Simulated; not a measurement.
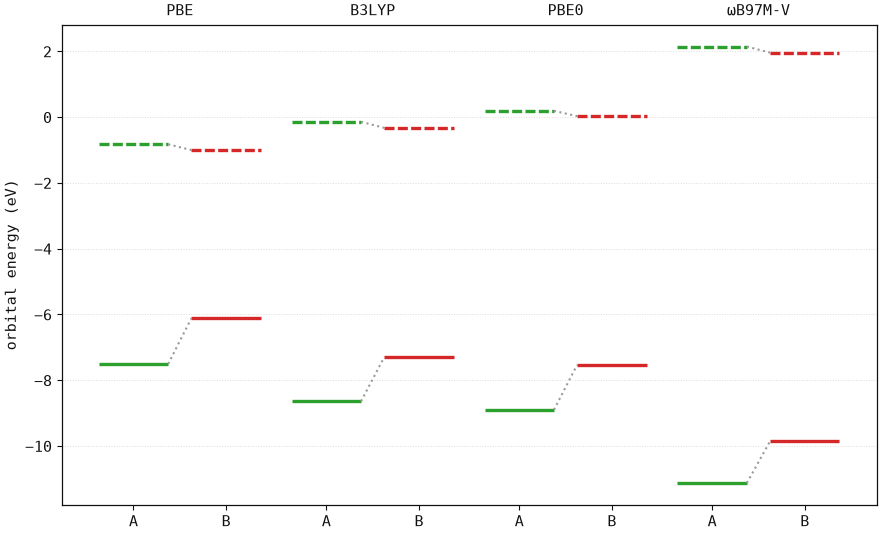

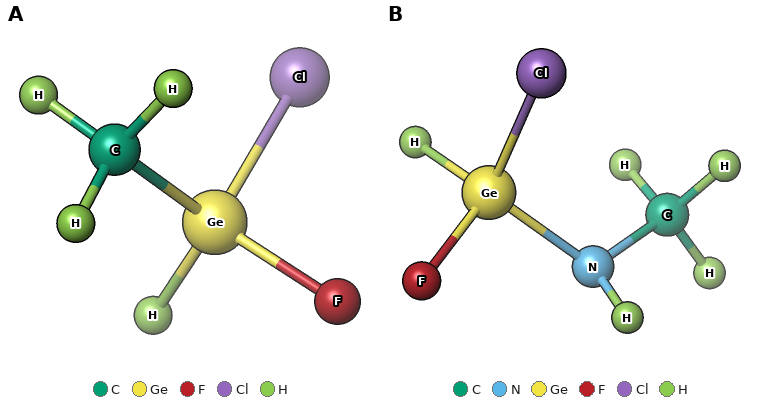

One change: A, CH₄ClFGe (SMILES [CH3][Ge@H]([F])[Cl]), becomes B, CH₅ClFGeN (SMILES C[NH][Ge@@H]([F])[Cl]). CH₃ on Ge is replaced by CH₄N (bound through N). HOMO (solid) and LUMO (dashed) computed in def2-TZVPP at PBE0-D4/def2-TZVP geometries, both minima by their frequencies, gas phase. Empty levels above zero depend strongly on the basis.

What does the change do to HOMO and LUMO?

PBE: the HOMO rises by 1.39 eV, the LUMO falls by 0.18 eV, and the separation goes from 6.68 to 5.12 eV. B3LYP: the HOMO rises by 1.34 eV, the LUMO falls by 0.18 eV, and the separation goes from 8.50 to 6.97 eV. PBE0: the HOMO rises by 1.36 eV, the LUMO falls by 0.16 eV, and the separation goes from 9.09 to 7.56 eV. ωB97M-V: the HOMO rises by 1.27 eV, the LUMO falls by 0.19 eV, and the separation goes from 13.27 to 11.82 eV.

Do the functionals agree on the effect?

They agree on the direction for both levels; the HOMO shift lies between 1.27 and 1.39 eV and the LUMO shift between −0.19 and −0.16 eV, while the separations themselves differ by up to 6.7 eV between functionals.

Caveats: one conformer of each flexible molecule.
